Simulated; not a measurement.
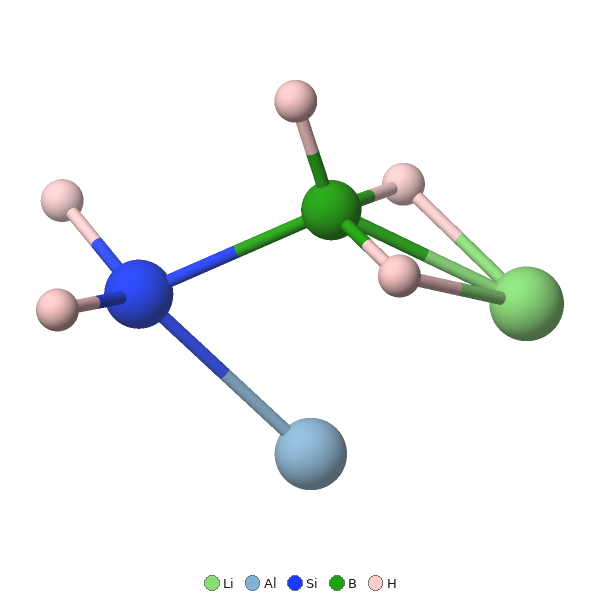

The computed structure is the end point of a PBE-D4/def2-SVP optimisation. No frequency run is at hand to confirm it as a minimum. Method: RKS PBE-D4/def2-SVP.

Computed properties:

The species is AlBH5LiSi.
- dipole moment: 4.75 D
- dispersion correction: −20.1 kJ/mol

Run time: the run behind this (9 atoms in its input) took 22 s of wall time on 2 threads of Arm Neoverse V1. The host was shared, and the program was a development build.
